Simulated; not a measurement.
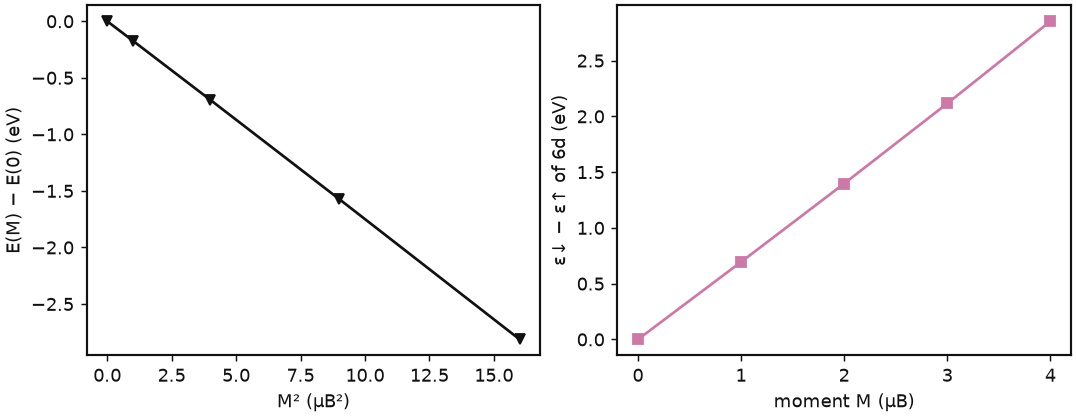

For Hs³⁺ in [Rn] 5f14 6d4 7s1, the spin moment of the 6d shell is fixed at a series of values. All numbers are computed, not measured: scalar-relativistic Kohn-Sham, PBEsol, spin-polarised, spherical densities, finite nucleus (the in-house radial solver). The plot shows the energy and the exchange splitting.

What is the spin-polarisation energy, and which exchange integral follows?

Answer. The energy falls with the moment, to −2.81 eV at M = 4 μB, the largest moment run, in line with Hund's first rule (at fractional spins the functional's fractional-spin error adds to the fall). A fit E = −I M²/4 gives an exchange integral I of about 0.70 eV, and the exchange splitting grows nearly in proportion to M, to 2.85 eV (0.71 eV per μB).

Run times: 5 timed runs behind this took 0.57 to 0.6 s of wall time each (median 0.59 s), on one thread (processor not recorded).
